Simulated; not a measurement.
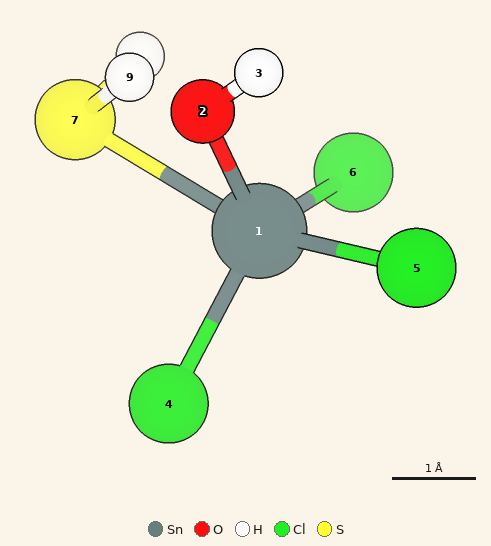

**Figure 1.** The input geometry (ball-and-stick view, seen at a tilt; atoms are numbered from 1 in the order of the input). Sticks mark near contacts. Bond lengths as drawn: Cl–Sn 2.36 to 2.38 Å, H–O 0.98 Å, H–S 1.36 to 1.56 Å, O–Sn 2.11 Å and S–Sn 2.74 Å.

# SnH3SCl3O: molecular dynamics (part 1 of 5)

The run: molecular dynamics of SnH3SCl3O. Method and program: RKS PBE/def2-SVP.

It belongs to a series of runs on one base structure; here: dynamics from the highest image of the converged band. Figures and captions count atoms from 1; the log counts them from 0 in places.

### Input file
```yaml
crystal:
  periodic: [false, false, false]
  atoms:
    - { symbol: Sn, position_ang: [0.197555, -0.282032, -0.04398] }
    - { symbol: O, position_ang: [0.07231, -0.166764, 2.060512] }
    - { symbol: H, position_ang: [-0.752872, 0.201006, 2.442761] }
    - { symbol: Cl, position_ang: [2.176592, 0.522514, -1.043739] }
    - { symbol: Cl, position_ang: [-1.252754, 1.59497, -0.260911] }
    - { symbol: Cl, position_ang: [-1.117914, -1.884222, -1.211961] }
    - { symbol: S, position_ang: [1.489448, -2.337002, 1.227478] }
    - { symbol: H, position_ang: [0.43752, -3.159061, 0.947556] }
    - { symbol: H, position_ang: [0.650813, -1.379908, 2.125782] }
basis:
  gaussian: { orbitals: def2-SVP }
hamiltonian:
  xc: pbe
md:
  timestep: 0.5
  n_steps: 200
  ensemble: nve
  temperature: 100.0
  initial_velocities: maxwell_boltzmann
  seed: 4552
```

Machine: 4 threads of Intel Xeon @ 2.50GHz (Skylake/Cascade Lake), 64 GiB of memory available, shared host.

Command:
```bash
dft run input.yaml --threads 4 --pin off --max-ram 5120MiB --backend cpu --events-out ev --progress --plain --runs-dir out
```

### The program's output
```
Engine: dft, x86_64-unknown-linux-gnu
Functional definition: PBE
  parameter kappa = 0.804
  parameter beta = 0.06672455060314922
  exchange = pbe_x(kappa = kappa, mu = beta*pi^2/3)
  correlation = pbe_c(beta = beta)
1398 factors; their error is unknown
mean field evaluation 1: about -56289.2577 eV, gradient 5.6e1 eV
mean field evaluation 2: about -56211.1252 eV, gradient 1.7e2 eV
mean field evaluation 4: about -56294.6788 eV, gradient 1.6e1 eV
mean field evaluation 8: about -56295.3590 eV, gradient 1.3e-1 eV
mean field evaluation 16: about -56295.2985 eV, gradient 5.9e-4 eV
mean field -56295.29845279 eV, -2068.8140598162 hartree, gradient 6.7e-5 eV, S^2 0.000000; 0 other end points of the search recorded, 0 dependent functions left out
the calculation of the forces begins
reference -56295.29848996 eV, -2068.8140611821 hartree; 50, 50 occupied and 77, 77 virtual orbitals, 1398 factors
md step     0: t =     0.00 fs  T =   100.0 K  F+E_penalty+E_count = -56295.29845279 eV  E_kin = 0.090482 eV  conserved = -56295.20797079 eV  (28 SCF iters)
these checks for a lower state are left out or cut short: starts, cluster_reference, orbital_swaps, neighbouring_geometries, increment
1398 factors; their error is unknown
mean field -56295.29707615 eV, -2068.8140092255 hartree, gradient 2.2e-5 eV, S^2 0.000000; 0 other end points of the search recorded, 0 dependent functions left out
the calculation of the forces begins
reference -56295.29711327 eV, -2068.8140105898 hartree; 50, 50 occupied and 77, 77 virtual orbitals, 1398 factors
md step     1: t =     0.50 fs  T =    98.5 K  F+E_penalty+E_count = -56295.29707615 eV  E_kin = 0.089131 eV  conserved = -56295.20794515 eV  (29 SCF iters)
[... from here on the SCF iterations and repeated set-up lines of each step are left out, up to the last step ...]
md step     2: t =     1.00 fs  T =    94.6 K  F+E_penalty+E_count = -56295.29348091 eV  E_kin = 0.085593 eV  conserved = -56295.20788770 eV  (29 SCF iters)
md step     3: t =     1.50 fs  T =    89.2 K  F+E_penalty+E_count = -56295.28854978 eV  E_kin = 0.080733 eV  conserved = -56295.20781660 eV  (28 SCF iters)
md step     4: t =     2.00 fs  T =    83.6 K  F+E_penalty+E_count = -56295.28338908 eV  E_kin = 0.075637 eV  conserved = -56295.20775225 eV  (28 SCF iters)
md step     5: t =     2.50 fs  T =    78.8 K  F+E_penalty+E_count = -56295.27901052 eV  E_kin = 0.071301 eV  conserved = -56295.20770973 eV  (29 SCF iters)
md step     6: t =     3.00 fs  T =    75.6 K  F+E_penalty+E_count = -56295.27609118 eV  E_kin = 0.068396 eV  conserved = -56295.20769499 eV  (29 SCF iters)
md step     7: t =     3.50 fs  T =    74.2 K  F+E_penalty+E_count = -56295.27487926 eV  E_kin = 0.067175 eV  conserved = -56295.20770403 eV  (29 SCF iters)
md step     8: t =     4.00 fs  T =    74.6 K  F+E_penalty+E_count = -56295.27524722 eV  E_kin = 0.067520 eV  conserved = -56295.20772735 eV  (29 SCF iters)
md step     9: t =     4.50 fs  T =    76.3 K  F+E_penalty+E_count = -56295.27683152 eV  E_kin = 0.069075 eV  conserved = -56295.20775686 eV  (29 SCF iters)
md step    10: t =     5.00 fs  T =    78.9 K  F+E_penalty+E_count = -56295.27917407 eV  E_kin = 0.071388 eV  conserved = -56295.20778577 eV  (29 SCF iters)
md step    11: t =     5.50 fs  T =    81.8 K  F+E_penalty+E_count = -56295.28182688 eV  E_kin = 0.074016 eV  conserved = -56295.20781085 eV  (29 SCF iters)
md step    12: t =     6.00 fs  T =    84.6 K  F+E_penalty+E_count = -56295.28440817 eV  E_kin = 0.076578 eV  conserved = -56295.20782996 eV  (29 SCF iters)
md step    13: t =     6.50 fs  T =    87.1 K  F+E_penalty+E_count = -56295.28663989 eV  E_kin = 0.078800 eV  conserved = -56295.20784014 eV  (29 SCF iters)
md step    14: t =     7.00 fs  T =    89.0 K  F+E_penalty+E_count = -56295.28839316 eV  E_kin = 0.080556 eV  conserved = -56295.20783713 eV  (29 SCF iters)
md step    15: t =     7.50 fs  T =    90.5 K  F+E_penalty+E_count = -56295.28974799 eV  E_kin = 0.081930 eV  conserved = -56295.20781798 eV  (30 SCF iters)
md step    16: t =     8.00 fs  T =    92.0 K  F+E_penalty+E_count = -56295.29103956 eV  E_kin = 0.083257 eV  conserved = -56295.20778239 eV  (30 SCF iters)
md step    17: t =     8.50 fs  T =    94.1 K  F+E_penalty+E_count = -56295.29285545 eV  E_kin = 0.085119 eV  conserved = -56295.20773621 eV  (30 SCF iters)
md step    18: t =     9.00 fs  T =    97.5 K  F+E_penalty+E_count = -56295.29594463 eV  E_kin = 0.088254 eV  conserved = -56295.20769071 eV  (30 SCF iters)
md step    19: t =     9.50 fs  T =   103.2 K  F+E_penalty+E_count = -56295.30103951 eV  E_kin = 0.093378 eV  conserved = -56295.20766114 eV  (29 SCF iters)
md step    20: t =    10.00 fs  T =   111.6 K  F+E_penalty+E_count = -56295.30862572 eV  E_kin = 0.100964 eV  conserved = -56295.20766139 eV  (30 SCF iters)
md step    21: t =    10.50 fs  T =   122.7 K  F+E_penalty+E_count = -56295.31873163 eV  E_kin = 0.111032 eV  conserved = -56295.20769923 eV  (30 SCF iters)
md step    22: t =    11.00 fs  T =   136.0 K  F+E_penalty+E_count = -56295.33081176 eV  E_kin = 0.123039 eV  conserved = -56295.20777278 eV  (30 SCF iters)
md step    23: t =    11.50 fs  T =   150.2 K  F+E_penalty+E_count = -56295.34377696 eV  E_kin = 0.135907 eV  conserved = -56295.20787007 eV  (29 SCF iters)
md step    24: t =    12.00 fs  T =   163.8 K  F+E_penalty+E_count = -56295.35618163 eV  E_kin = 0.148210 eV  conserved = -56295.20797205 eV  (29 SCF iters)
md step    25: t =    12.50 fs  T =   175.1 K  F+E_penalty+E_count = -56295.36652728 eV  E_kin = 0.158471 eV  conserved = -56295.20805593 eV  (30 SCF iters)
md step    26: t =    13.00 fs  T =   182.9 K  F+E_penalty+E_count = -56295.37361000 eV  E_kin = 0.165507 eV  conserved = -56295.20810282 eV  (30 SCF iters)
md step    27: t =    13.50 fs  T =   186.5 K  F+E_penalty+E_count = -56295.37681301 eV  E_kin = 0.168711 eV  conserved = -56295.20810215 eV  (29 SCF iters)
md step    28: t =    14.00 fs  T =   185.9 K  F+E_penalty+E_count = -56295.37626791 eV  E_kin = 0.168214 eV  conserved = -56295.20805378 eV  (29 SCF iters)
md step    29: t =    14.50 fs  T =   182.2 K  F+E_penalty+E_count = -56295.37284264 eV  E_kin = 0.164873 eV  conserved = -56295.20796950 eV  (29 SCF iters)
md step    30: t =    15.00 fs  T =   176.9 K  F+E_penalty+E_count = -56295.36794848 eV  E_kin = 0.160078 eV  conserved = -56295.20787018 eV  (29 SCF iters)
md step    31: t =    15.50 fs  T =   171.8 K  F+E_penalty+E_count = -56295.36320411 eV  E_kin = 0.155422 eV  conserved = -56295.20778177 eV  (29 SCF iters)
md step    32: t =    16.00 fs  T =   168.3 K  F+E_penalty+E_count = -56295.36002978 eV  E_kin = 0.152302 eV  conserved = -56295.20772790 eV  (28 SCF iters)
md step    33: t =    16.50 fs  T =   167.5 K  F+E_penalty+E_count = -56295.35928718 eV  E_kin = 0.151566 eV  conserved = -56295.20772133 eV  (28 SCF iters)
md step    34: t =    17.00 fs  T =   169.5 K  F+E_penalty+E_count = -56295.36109140 eV  E_kin = 0.153333 eV  conserved = -56295.20775856 eV  (27 SCF iters)
md step    35: t =    17.50 fs  T =   173.6 K  F+E_penalty+E_count = -56295.36487426 eV  E_kin = 0.157054 eV  conserved = -56295.20782062 eV  (28 SCF iters)
md step    36: t =    18.00 fs  T =   178.8 K  F+E_penalty+E_count = -56295.36968035 eV  E_kin = 0.161799 eV  conserved = -56295.20788151 eV  (28 SCF iters)
md step    37: t =    18.50 fs  T =   184.2 K  F+E_penalty+E_count = -56295.37457301 eV  E_kin = 0.166655 eV  conserved = -56295.20791837 eV  (28 SCF iters)
md step    38: t =    19.00 fs  T =   189.1 K  F+E_penalty+E_count = -56295.37899095 eV  E_kin = 0.171071 eV  conserved = -56295.20791952 eV  (28 SCF iters)
md step    39: t =    19.50 fs  T =   193.5 K  F+E_penalty+E_count = -56295.38293326 eV  E_kin = 0.175047 eV  conserved = -56295.20788649 eV  (28 SCF iters)
md step    40: t =    20.00 fs  T =   197.9 K  F+E_penalty+E_count = -56295.38693859 eV  E_kin = 0.179108 eV  conserved = -56295.20783084 eV  (29 SCF iters)
md step    41: t =    20.50 fs  T =   203.5 K  F+E_penalty+E_count = -56295.39190385 eV  E_kin = 0.184135 eV  conserved = -56295.20776890 eV  (28 SCF iters)
md step    42: t =    21.00 fs  T =   211.2 K  F+E_penalty+E_count = -56295.39882315 eV  E_kin = 0.191105 eV  conserved = -56295.20771784 eV  (28 SCF iters)
md step    43: t =    21.50 fs  T =   221.9 K  F+E_penalty+E_count = -56295.40851566 eV  E_kin = 0.200824 eV  conserved = -56295.20769191 eV  (28 SCF iters)
md step    44: t =    22.00 fs  T =   236.2 K  F+E_penalty+E_count = -56295.42139065 eV  E_kin = 0.213688 eV  conserved = -56295.20770263 eV  (27 SCF iters)
md step    45: t =    22.50 fs  T =   253.7 K  F+E_penalty+E_count = -56295.43727386 eV  E_kin = 0.229519 eV  conserved = -56295.20775464 eV  (27 SCF iters)
md step    46: t =    23.00 fs  T =   273.5 K  F+E_penalty+E_count = -56295.45534032 eV  E_kin = 0.247497 eV  conserved = -56295.20784320 eV  (27 SCF iters)
md step    47: t =    23.50 fs  T =   294.3 K  F+E_penalty+E_count = -56295.47419599 eV  E_kin = 0.266244 eV  conserved = -56295.20795221 eV  (27 SCF iters)
md step    48: t =    24.00 fs  T =   314.0 K  F+E_penalty+E_count = -56295.49212883 eV  E_kin = 0.284071 eV  conserved = -56295.20805761 eV  (27 SCF iters)
md step    49: t =    24.50 fs  T =   330.8 K  F+E_penalty+E_count = -56295.50748342 eV  E_kin = 0.299350 eV  conserved = -56295.20813316 eV  (28 SCF iters)
md step    50: t =    25.00 fs  T =   343.6 K  F+E_penalty+E_count = -56295.51905539 eV  E_kin = 0.310894 eV  conserved = -56295.20816148 eV  (28 SCF iters)
md step    51: t =    25.50 fs  T =   351.7 K  F+E_penalty+E_count = -56295.52636250 eV  E_kin = 0.318223 eV  conserved = -56295.20813917 eV  (28 SCF iters)
md step    52: t =    26.00 fs  T =   355.4 K  F+E_penalty+E_count = -56295.52969689 eV  E_kin = 0.321618 eV  conserved = -56295.20807864 eV  (27 SCF iters)
md step    53: t =    26.50 fs  T =   355.8 K  F+E_penalty+E_count = -56295.52994371 eV  E_kin = 0.321943 eV  conserved = -56295.20800092 eV  (27 SCF iters)
md step    54: t =    27.00 fs  T =   354.0 K  F+E_penalty+E_count = -56295.52826649 eV  E_kin = 0.320340 eV  conserved = -56295.20792613 eV  (29 SCF iters)
md step    55: t =    27.50 fs  T =   351.4 K  F+E_penalty+E_count = -56295.52580945 eV  E_kin = 0.317945 eV  conserved = -56295.20786411 eV  (29 SCF iters)
md step    56: t =    28.00 fs  T =   348.9 K  F+E_penalty+E_count = -56295.52353677 eV  E_kin = 0.315721 eV  conserved = -56295.20781548 eV  (29 SCF iters)
md step    57: t =    28.50 fs  T =   347.5 K  F+E_penalty+E_count = -56295.52220785 eV  E_kin = 0.314429 eV  conserved = -56295.20777896 eV  (29 SCF iters)
md step    58: t =    29.00 fs  T =   347.7 K  F+E_penalty+E_count = -56295.52239244 eV  E_kin = 0.314637 eV  conserved = -56295.20775571 eV  (29 SCF iters)
md step    59: t =    29.50 fs  T =   350.0 K  F+E_penalty+E_count = -56295.52444207 eV  E_kin = 0.316691 eV  conserved = -56295.20775124 eV  (29 SCF iters)
md step    60: t =    30.00 fs  T =   354.4 K  F+E_penalty+E_count = -56295.52841174 eV  E_kin = 0.320643 eV  conserved = -56295.20776882 eV  (29 SCF iters)
md step    61: t =    30.50 fs  T =   360.5 K  F+E_penalty+E_count = -56295.53401887 eV  E_kin = 0.326216 eV  conserved = -56295.20780328 eV  (28 SCF iters)
md step    62: t =    31.00 fs  T =   367.9 K  F+E_penalty+E_count = -56295.54072176 eV  E_kin = 0.332879 eV  conserved = -56295.20784281 eV  (29 SCF iters)
md step    63: t =    31.50 fs  T =   375.8 K  F+E_penalty+E_count = -56295.54791115 eV  E_kin = 0.340039 eV  conserved = -56295.20787249 eV  (29 SCF iters)
md step    64: t =    32.00 fs  T =   383.8 K  F+E_penalty+E_count = -56295.55514036 eV  E_kin = 0.347259 eV  conserved = -56295.20788175 eV  (29 SCF iters)
md step    65: t =    32.50 fs  T =   391.7 K  F+E_penalty+E_count = -56295.56228762 eV  E_kin = 0.354419 eV  conserved = -56295.20786857 eV  (28 SCF iters)
md step    66: t =    33.00 fs  T =   399.8 K  F+E_penalty+E_count = -56295.56958432 eV  E_kin = 0.361744 eV  conserved = -56295.20784022 eV  (28 SCF iters)
md step    67: t =    33.50 fs  T =   408.6 K  F+E_penalty+E_count = -56295.57749686 eV  E_kin = 0.369686 eV  conserved = -56295.20781109 eV  (29 SCF iters)
md step    68: t =    34.00 fs  T =   418.5 K  F+E_penalty+E_count = -56295.58649670 eV  E_kin = 0.378698 eV  conserved = -56295.20779889 eV  (29 SCF iters)
md step    69: t =    34.50 fs  T =   429.9 K  F+E_penalty+E_count = -56295.59678642 eV  E_kin = 0.388969 eV  conserved = -56295.20781757 eV  (29 SCF iters)
md step    70: t =    35.00 fs  T =   442.3 K  F+E_penalty+E_count = -56295.60808224 eV  E_kin = 0.400211 eV  conserved = -56295.20787167 eV  (29 SCF iters)
md step    71: t =    35.50 fs  T =   454.9 K  F+E_penalty+E_count = -56295.61955246 eV  E_kin = 0.411601 eV  conserved = -56295.20795115 eV  (29 SCF iters)
md step    72: t =    36.00 fs  T =   466.3 K  F+E_penalty+E_count = -56295.62997774 eV  E_kin = 0.421944 eV  conserved = -56295.20803366 eV  (30 SCF iters)
md step    73: t =    36.50 fs  T =   475.2 K  F+E_penalty+E_count = -56295.63809732 eV  E_kin = 0.430004 eV  conserved = -56295.20809349 eV  (30 SCF iters)
md step    74: t =    37.00 fs  T =   480.6 K  F+E_penalty+E_count = -56295.64299640 eV  E_kin = 0.434881 eV  conserved = -56295.20811515 eV  (27 SCF iters)
md step    75: t =    37.50 fs  T =   482.1 K  F+E_penalty+E_count = -56295.64433731 eV  E_kin = 0.436235 eV  conserved = -56295.20810215 eV  (27 SCF iters)
md step    76: t =    38.00 fs  T =   479.9 K  F+E_penalty+E_count = -56295.64231343 eV  E_kin = 0.434241 eV  conserved = -56295.20807268 eV  (28 SCF iters)
md step    77: t =    38.50 fs  T =   474.5 K  F+E_penalty+E_count = -56295.63738406 eV  E_kin = 0.429339 eV  conserved = -56295.20804485 eV  (28 SCF iters)
md step    78: t =    39.00 fs  T =   466.4 K  F+E_penalty+E_count = -56295.63000157 eV  E_kin = 0.421977 eV  conserved = -56295.20802418 eV  (28 SCF iters)
md step    79: t =    39.50 fs  T =   455.9 K  F+E_penalty+E_count = -56295.62053245 eV  E_kin = 0.412534 eV  conserved = -56295.20799893 eV  (27 SCF iters)
md step    80: t =    40.00 fs  T =   443.7 K  F+E_penalty+E_count = -56295.60942375 eV  E_kin = 0.401473 eV  conserved = -56295.20795089 eV  (28 SCF iters)
md step    81: t =    40.50 fs  T =   430.6 K  F+E_penalty+E_count = -56295.59746845 eV  E_kin = 0.389598 eV  conserved = -56295.20787020 eV  (30 SCF iters)
md step    82: t =    41.00 fs  T =   418.0 K  F+E_penalty+E_count = -56295.58595532 eV  E_kin = 0.378192 eV  conserved = -56295.20776345 eV  (27 SCF iters)
md step    83: t =    41.50 fs  T =   407.7 K  F+E_penalty+E_count = -56295.57657025 eV  E_kin = 0.368918 eV  conserved = -56295.20765222 eV  (28 SCF iters)
md step    84: t =    42.00 fs  T =   401.7 K  F+E_penalty+E_count = -56295.57106031 eV  E_kin = 0.363495 eV  conserved = -56295.20756564 eV  (28 SCF iters)
md step    85: t =    42.50 fs  T =   401.5 K  F+E_penalty+E_count = -56295.57078095 eV  E_kin = 0.363251 eV  conserved = -56295.20753023 eV  (28 SCF iters)
md step    86: t =    43.00 fs  T =   407.5 K  F+E_penalty+E_count = -56295.57628308 eV  E_kin = 0.368722 eV  conserved = -56295.20756130 eV  (28 SCF iters)
md step    87: t =    43.50 fs  T =   419.3 K  F+E_penalty+E_count = -56295.58707294 eV  E_kin = 0.379415 eV  conserved = -56295.20765815 eV  (27 SCF iters)
md step    88: t =    44.00 fs  T =   435.2 K  F+E_penalty+E_count = -56295.60162482 eV  E_kin = 0.393822 eV  conserved = -56295.20780282 eV  (27 SCF iters)
md step    89: t =    44.50 fs  T =   452.8 K  F+E_penalty+E_count = -56295.61767062 eV  E_kin = 0.409709 eV  conserved = -56295.20796209 eV  (27 SCF iters)
md step    90: t =    45.00 fs  T =   469.3 K  F+E_penalty+E_count = -56295.63272769 eV  E_kin = 0.424633 eV  conserved = -56295.20809431 eV  (27 SCF iters)
md step    91: t =    45.50 fs  T =   482.5 K  F+E_penalty+E_count = -56295.64474955 eV  E_kin = 0.436588 eV  conserved = -56295.20816192 eV  (27 SCF iters)
md step    92: t =    46.00 fs  T =   491.3 K  F+E_penalty+E_count = -56295.65270296 eV  E_kin = 0.444557 eV  conserved = -56295.20814610 eV  (27 SCF iters)
md step    93: t =    46.50 fs  T =   496.0 K  F+E_penalty+E_count = -56295.65683823 eV  E_kin = 0.448778 eV  conserved = -56295.20806022 eV  (27 SCF iters)
md step    94: t =    47.00 fs  T =   497.9 K  F+E_penalty+E_count = -56295.65847292 eV  E_kin = 0.450525 eV  conserved = -56295.20794747 eV  (27 SCF iters)
md step    95: t =    47.50 fs  T =   498.9 K  F+E_penalty+E_count = -56295.65931652 eV  E_kin = 0.451452 eV  conserved = -56295.20786484 eV  (27 SCF iters)
md step    96: t =    48.00 fs  T =   500.4 K  F+E_penalty+E_count = -56295.66060944 eV  E_kin = 0.452756 eV  conserved = -56295.20785305 eV  (27 SCF iters)
md step    97: t =    48.50 fs  T =   502.4 K  F+E_penalty+E_count = -56295.66251100 eV  E_kin = 0.454596 eV  conserved = -56295.20791499 eV  (27 SCF iters)
md step    98: t =    49.00 fs  T =   504.0 K  F+E_penalty+E_count = -56295.66405817 eV  E_kin = 0.456042 eV  conserved = -56295.20801572 eV  (26 SCF iters)
md step    99: t =    49.50 fs  T =   503.5 K  F+E_penalty+E_count = -56295.66369516 eV  E_kin = 0.455592 eV  conserved = -56295.20810325 eV  (26 SCF iters)
md step   100: t =    50.00 fs  T =   499.5 K  F+E_penalty+E_count = -56295.66006339 eV  E_kin = 0.451928 eV  conserved = -56295.20813543 eV  (27 SCF iters)
md step   101: t =    50.50 fs  T =   491.3 K  F+E_penalty+E_count = -56295.65264928 eV  E_kin = 0.444552 eV  conserved = -56295.20809741 eV  (29 SCF iters)
md step   102: t =    51.00 fs  T =   479.7 K  F+E_penalty+E_count = -56295.64202922 eV  E_kin = 0.434028 eV  conserved = -56295.20800099 eV  (29 SCF iters)
md step   103: t =    51.50 fs  T =   466.2 K  F+E_penalty+E_count = -56295.62969182 eV  E_kin = 0.421816 eV  conserved = -56295.20787630 eV  (29 SCF iters)
md step   104: t =    52.00 fs  T =   452.9 K  F+E_penalty+E_count = -56295.61757665 eV  E_kin = 0.409819 eV  conserved = -56295.20775787 eV  (29 SCF iters)
md step   105: t =    52.50 fs  T =   441.9 K  F+E_penalty+E_count = -56295.60753368 eV  E_kin = 0.399860 eV  conserved = -56295.20767397 eV  (29 SCF iters)
md step   106: t =    53.00 fs  T =   434.6 K  F+E_penalty+E_count = -56295.60087496 eV  E_kin = 0.393235 eV  conserved = -56295.20764039 eV  (29 SCF iters)
md step   107: t =    53.50 fs  T =   431.5 K  F+E_penalty+E_count = -56295.59812812 eV  E_kin = 0.390471 eV  conserved = -56295.20765684 eV  (29 SCF iters)
md step   108: t =    54.00 fs  T =   432.5 K  F+E_penalty+E_count = -56295.59904237 eV  E_kin = 0.391334 eV  conserved = -56295.20770823 eV  (28 SCF iters)
md step   109: t =    54.50 fs  T =   436.6 K  F+E_penalty+E_count = -56295.60283009 eV  E_kin = 0.395061 eV  conserved = -56295.20776864 eV  (26 SCF iters)
md step   110: t =    55.00 fs  T =   442.9 K  F+E_penalty+E_count = -56295.60856589 eV  E_kin = 0.400754 eV  conserved = -56295.20781229 eV  (26 SCF iters)
```

The PBE/def2-SVP dynamics run behind this (9 atoms in its input) needed 5.1 min (wall time) on 4 threads of Intel Xeon Platinum 8259CL (Skylake/Cascade Lake). The machine was shared with other jobs. The program was a development build.
